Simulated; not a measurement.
## Single-point calculation of Sb3Ru

The run: single-point calculation of Sb3Ru (Pm-3m, 4 atoms in the cell). Method and program: DFT PBE, scalar-relativistic, plane waves, PAW, no spin polarisation.

The structure was made by swapping elements on the sites of another compound; it need not be a known phase. It belongs to a series of runs on one base structure; here: Cu3Au (L1_2) type (Pm-3m, No. 221).

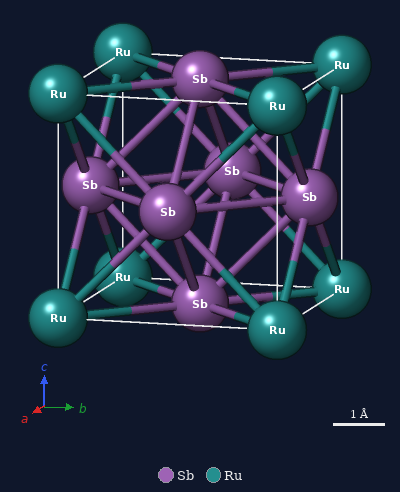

**Figure 1.** The input geometry (ball-and-stick view of the cell of the calculation, seen slightly off an axis).

### Input
```yaml
crystal:
  lattice:
    - [4.5529273392, 0.0, 0.0]
    - [0.0, 4.5529273392, 0.0]
    - [0.0, 0.0, 4.5529273392]
  atoms:
    - { symbol: Sb, position: [0.0, 0.5, 0.5] }
    - { symbol: Sb, position: [0.5, 0.0, 0.5] }
    - { symbol: Sb, position: [0.5, 0.5, 0.0] }
    - { symbol: Ru, position: [0.0, 0.0, 0.0] }
basis:
  ecutwfc: 420
kpoints:
  mp_grid: { grid: [4, 4, 4] }
hamiltonian:
  xc: pbe
scf:
  occupations: { method: gaussian, width: 0.1 }
  lower_state_search: "off"
output:
  forces: true
  stress: true
  eigenvalues: true
```

Run on 1 thread of Arm Neoverse V1, 24 GiB of memory available, shared host.

Launched with:
```bash
dft run input.yaml --threads 1 --pin off --max-ram 2560MiB --backend cpu --events-out ev --progress --plain --runs-dir out
```

### The program's output
```
Engine: dft, aarch64-unknown-linux-gnu
Pseudopotentials: kind: paw
Pseudopotential: Sb, paw, valence charge 15, recommended cutoff 420 eV (normal), Sb.paw
Pseudopotential: Ru, paw, valence charge 16, recommended cutoff 420 eV (normal), Ru.paw
Functional definition: PBE
  parameter kappa = 0.804
  parameter beta = 0.06672455060314922
  exchange = pbe_x(kappa = kappa, mu = beta*pi^2/3)
  correlation = pbe_c(beta = beta)
Crystal: 4 atoms, lattice volume = 94.378 Å³
Basis set: ecut = 420 eV, 1839 PW (Γ), exchange–correlation on 64×64×64 points (8 copies of the dense FFT grid, shifted against one another)
Bands: 37, of which v1, the nominal top of the filled ones, is band 31 counted from 1 (30 counted from 0)
Symmetry: 48 space group operations
Space group: Pm-3m (ITA 221), of the structure as read, at distance tolerance 4.6e-5 Å
k-points: 10 of 64
Non-local potential: Sb, projectors of the file, l = 0: 2, l = 1: 2, l = 2: 2, l = 3: 2
Non-local potential: Ru, projectors of the file, l = 0: 3, l = 1: 2, l = 2: 2, l = 3: 1
PAW form: soft (Blöchl's): semilocal exchange-correlation on the pseudo side does not see the compensation charge
PAW one-centre angular grid: Sb, 590 points (default); XC on 64 Gauss nodes
PAW one-centre angular grid: Ru, 590 points (default); XC on 64 Gauss nodes
Initial density: superposition of atomic densities (neutral atoms: chi_scale 0, normalization atom), corrected by the library's trained network
Initial wavefunctions: pseudopotential atomic-orbital guess
Functional: x = pbe(κ = 0.804, μ = 0.2195149727645171), c = pbe(β = 0.06672455060314922)
SCF iter   1: F=—  HF=-25329.954757 eV  |F-HF|=—  |Δ(HF+E_count)|=         —  Δρ=3.91e-3  dr2=1.66e-2  ethr=1.77e-3  ⟨swp⟩=6.8  Hψ=1488  notcnv=0
preconditioner: auto → Resta (q_TF=auto, 2.537 Å⁻¹)  ε∞=9.0  [insulator: Δε(μ)=0.270 eV  Ē_g=6.500 eV  σ=0.100 eV  W_gap=0.67  n_scr=26 (ndim 8)  ℏωp=18.3 eV  f_vac=0.000  D(μ)=3.27/eV (n_scr^D=26)  ε∞_Penn≈9.0]
SCF iter   2: F=—  HF=-25329.954163 eV  |F-HF|=—  |Δ(HF+E_count)|=   5.94e-4  Δρ=1.96e-3  dr2=3.21e-3  ethr=2.72e-5  ⟨swp⟩=1.7  Hψ=479  notcnv=0  defer=1
SCF iter   3: F=—  HF=-25329.954136 eV  |F-HF|=—  |Δ(HF+E_count)|=   2.69e-5  Δρ=2.93e-4  dr2=1.02e-4  ethr=5.26e-6  ⟨swp⟩=1.9  Hψ=460  notcnv=0  defer=1
SCF iter   4: F=—  HF=-25329.954128 eV  |F-HF|=—  |Δ(HF+E_count)|=   7.51e-6  Δρ=4.82e-5  dr2=1.87e-6  ethr=1.67e-7  ⟨swp⟩=2.3  Hψ=575  notcnv=0  defer=1
SCF iter   5: F=—  HF=-25329.954150 eV  |F-HF|=—  |Δ(HF+E_count)|=   2.18e-5  Δρ=1.31e-5  dr2=1.73e-7  ethr=3.06e-9  ⟨swp⟩=2.0  Hψ=663  notcnv=0  defer=1
SCF iter   6: F=-25329.954150 eV  HF=-25329.954150 eV  |F-HF|=2.18e-9  |Δ(HF+E_count)|=   2.31e-9  Δρ=3.35e-6  dr2=1.46e-8  ethr=1.64e-10  ⟨swp⟩=7.7  Hψ=1360  notcnv=0
SCF 1 converged in 6 iterations: F = -25329.954150 eV  dr2 = 1.46e-8
  greatest PAW one-centre occupation: 0.999 electrons in one spin orbital (limit 2), on the Ru atom at site 3 (counted from 0), in its partial waves of l = 0
SCF converged after 6 iterations
Free energy (F): -25329.954150 eV
Harris-Foulkes:  -25329.954150 eV  (|F-HF|=2.18e-9)
Internal energy: -25329.938406 eV  (E = F + TS)
E sigma→0 (E₀):  -25329.946278 eV
Entropy (-TS):   -0.015744 eV (-3.936 meV/atom)
Fermi energy:    13.036724 eV
--- Per-component energies (eV) ---
  E_band       = -556.952531
  E_kinetic    = 1134.703939
  E_local      = -5823.383707  (includes V_loc(G=0)·N_el)
  E_nonlocal   = 1432.568888
  E_hartree    = 2464.035280
  E_xc         = -604.374716
  E_vxc        = -525.725244  (∫ρ·V_xc dr)
  E_paw        = -17186.200642  (= ΣΔE_a)
  E_vpaw       = -1703.182496  (= ΣTr[D̂ρ^β])
  E_aug_tail   = -0.000183  (compensation charges beyond the density's cutoff)
  E_ewald      = -6747.287267
  E_smearing   = -0.015744  (= −TS)
  E_closure    = -0.000000  (closes the sum)
  Σ components = -25329.954150   (vs F -25329.954150, Δ=0.00e0)
--- Forces (eV/Å), atoms counted from 1 ---
  atom   1  Sb     0.00000000    -0.00000000     0.00000000
  atom   2  Sb     0.00000000    -0.00000000    -0.00000000
  atom   3  Sb    -0.00000000     0.00000000     0.00000000
  atom   4  Ru    -0.00000000     0.00000000     0.00000000
  max |Σ_I F_I| component: 7.49e-29 eV/Å
--- Stress (GPa, compression-positive) ---
       -3.336086       0.000000       0.000000
        0.000000      -3.336086      -0.000000
       -0.000000       0.000000      -3.336086
  P = ⅓ Tr σ = -3.3361 GPa (-33.361 kbar)
--- Band table (eV; the first three rows and the last of 10) ---
  k-point 0: bands = ["-58.4009", "-28.4328", "-28.4328", "-28.4328", "-16.0972", "-16.0972", "-16.0972", "-16.0823", "-16.0046", "-16.0046", "-15.9797", "-15.9797", "-15.9583", "-15.9583", "-15.9583", "-15.9225", "-15.9225", "-15.9225", "-15.9102", "0.4159", "5.9957", "5.9957", "8.8483", "8.8483", "8.8483", "12.2165", "12.2165", "12.2165", "12.6330", "12.6330", "13.3630", "14.2310", "14.2310", "14.2310", "16.5072", "16.5072", "16.5072"]
  k-point 1: bands = ["-58.4009", "-28.4334", "-28.4328", "-28.4328", "-16.0953", "-16.0725", "-16.0725", "-16.0686", "-16.0036", "-15.9923", "-15.9916", "-15.9794", "-15.9601", "-15.9595", "-15.9595", "-15.9473", "-15.9473", "-15.9225", "-15.9216", "0.8355", "4.4184", "6.2021", "9.0910", "9.0910", "10.1344", "11.2967", "11.8961", "11.8961", "12.2417", "12.7631", "14.1305", "14.1305", "14.6460", "14.9692", "15.0853", "16.0941", "16.0941"]
  k-point 2: bands = ["-58.4009", "-28.4339", "-28.4328", "-28.4328", "-16.0934", "-16.0475", "-16.0142", "-16.0142", "-16.0115", "-16.0095", "-16.0095", "-16.0021", "-15.9793", "-15.9729", "-15.9620", "-15.9568", "-15.9568", "-15.9400", "-15.9225", "1.6659", "2.8836", "6.4574", "9.3772", "9.3772", "10.3923", "11.6371", "11.7757", "11.7757", "12.2674", "12.6414", "12.8704", "13.2647", "13.2647", "15.4480", "16.9178", "16.9178", "18.4810"]
  k-point 9: bands = ["-58.4009", "-28.4336", "-28.4336", "-28.4336", "-16.0568", "-16.0568", "-16.0568", "-16.0377", "-16.0377", "-16.0377", "-16.0010", "-15.9846", "-15.9846", "-15.9846", "-15.9436", "-15.9436", "-15.9208", "-15.9208", "-15.9208", "3.9880", "3.9880", "3.9880", "6.7307", "8.4013", "8.4013", "8.4013", "12.6684", "12.6822", "12.6822", "13.0103", "13.0103", "13.0103", "17.7431", "17.7431", "18.1309", "18.1309", "18.1309"]
```

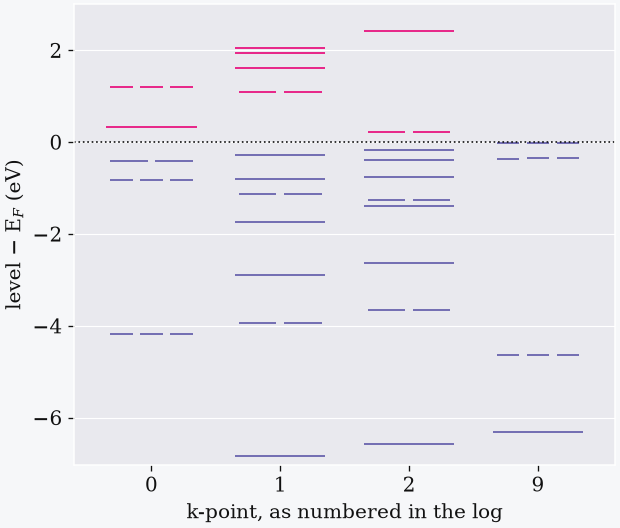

**Figure 2.** Kohn–Sham levels near the Fermi level (dotted) at the few k-points that the log prints; levels within 0.02 eV of each other stand side by side. The system is metallic on the full mesh.

### Results in brief

- outcome: converged
- space group (tolerance 0.01 Å): Pm-3m (221)
- electrons treated: 61
- free energy: −25329.9542 eV
- Fermi energy: 13.037 eV
- gap on the k-point mesh: none (metallic)
- pressure: −3.34 GPa
- largest force (length of the vector): under 0.001 eV/Å
- wall time: 1.9 s
- peak memory: 0.34 GiB
